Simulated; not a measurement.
## Electronic structure of CH$_{3}$BBrFO in real space

| atom | x (Å) | y (Å) | z (Å) |
| --- | --- | --- | --- |
| B | 0.5195 | -1.1131 | 0.2944 |
| Br | 1.8018 | -2.1233 | 1.3001 |
| O | 0.4648 | 0.2084 | 0.4560 |
| C | -0.4549 | 1.0308 | -0.2490 |
| H | -1.0883 | 0.4479 | -0.9193 |
| F | -0.2796 | -1.7665 | -0.5373 |
| H | 0.1124 | 1.7628 | -0.8246 |
| H | -1.0756 | 1.5530 | 0.4798 |

The reactant side of a reaction path; geometry: PBE0-D4/def2-TZVP.

Level of theory: RKS PBE0-D4/def2-TZVPP.

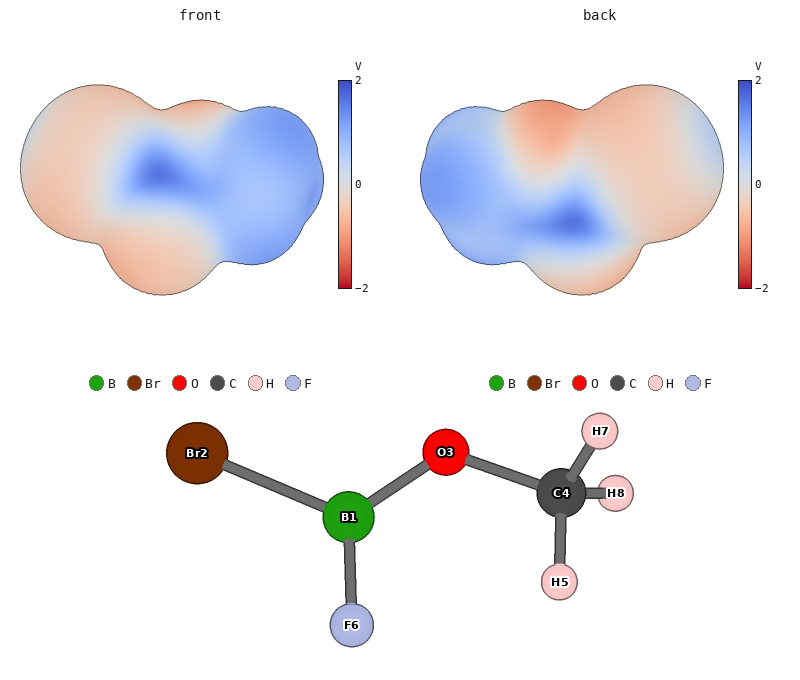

Figure 1. The electrostatic potential painted on the density surface at 0.002 e/bohr³, seen from the front and from behind; the colour scale runs from red (negative) to blue (positive). The bare structure is drawn below in the same view.

Describe the electrostatic potential map.

The most negative region (about −0.9 V) lies over O3, the most positive (about +1.5 V) over B1. Br2 shows a σ-hole: about +0.4 V at the tip opposite its bond, against about −0.5 V on its flanks.

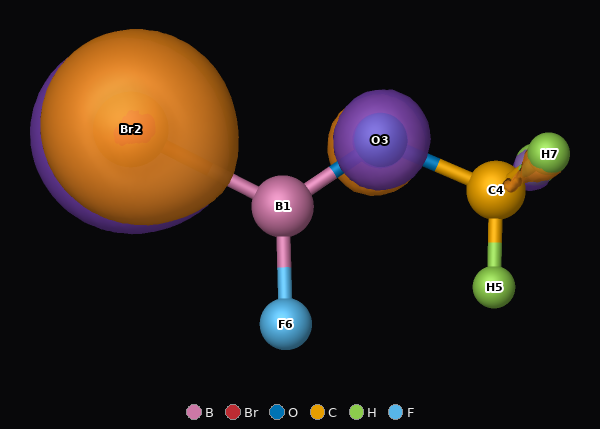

Figure 2. The HOMO−1 at ±0.15 Å⁻³ᐟ² (orange and purple are the two phases), seen across its widest extent.

Describe this orbital and give its energy.

It lies mainly on Br2 (about 80 %) and O3 (about 10 %); largely a lone pair of Br2. Its energy is −8.59 eV.

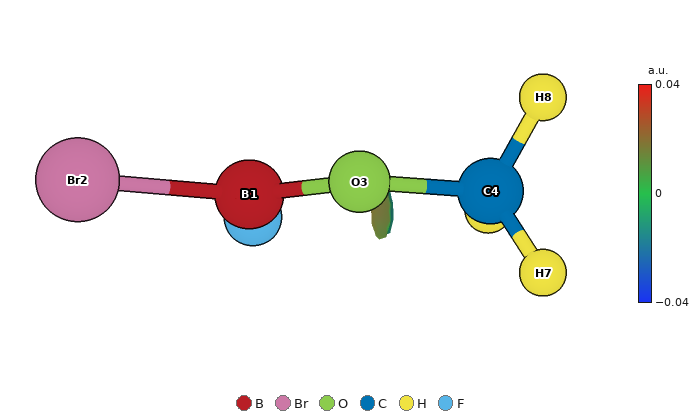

Figure 3. Non-covalent interaction (NCI) plot: the surface where the reduced density gradient is 0.5, for densities under 0.05 a.u., coloured by sign(λ₂)ρ; seen from one side.

Which non-covalent interactions does the plot reveal?

Between H5 and C4 on one side and B1 and F6 on the other: a weak contact, attractive (blue-green) on one side and crowded (olive to red) on the other.

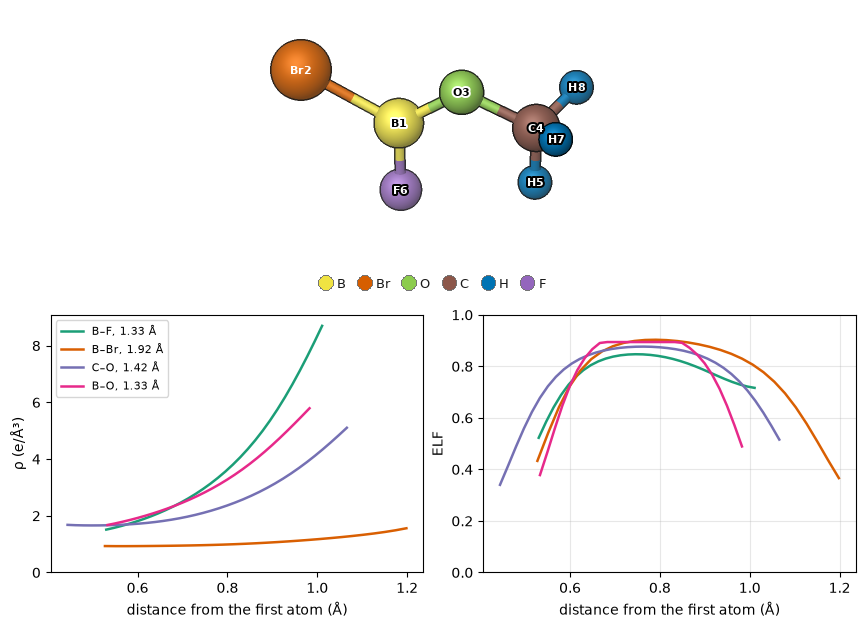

Figure 4. Electron density and ELF along straight lines between neighbouring atoms. The curves leave out the atomic cores. The structure is drawn too.

Compare the contacts.

B–F (1.33 Å): the density is about 2.2 e/Å³ at the midpoint; the ELF peaks at about 0.85 between the atoms: a shared but strongly polarised pair.
B–Br (1.92 Å): ρ is about 1.1 e/Å³ halfway, with its minimum of 0.93 e/Å³ about 0.6 Å from B; the ELF peaks at about 0.90 between the atoms (a polar covalent bond).
C–O (1.42 Å): the density is about 2 e/Å³ at the midpoint, with its minimum of 1.7 e/Å³ about 0.5 Å from C; the ELF peaks at about 0.90 between the atoms: a shared but strongly polarised pair.
B–O (1.33 Å): the density is about 2.3 e/Å³ at the midpoint; the ELF peaks at about 0.90 between the atoms, as expected for a short, strongly polar bond.

The PBE0-D4/def2-TZVPP run behind this (8 atoms in its input) took 2.9 s on 4 threads of Intel Xeon at 2.7 GHz. The command was `dft run in.yaml --threads 4 --pin off --events-out ev --progress --plain --max-ram 9574MiB`. The host was shared, so the time is rough. The program was a development build.
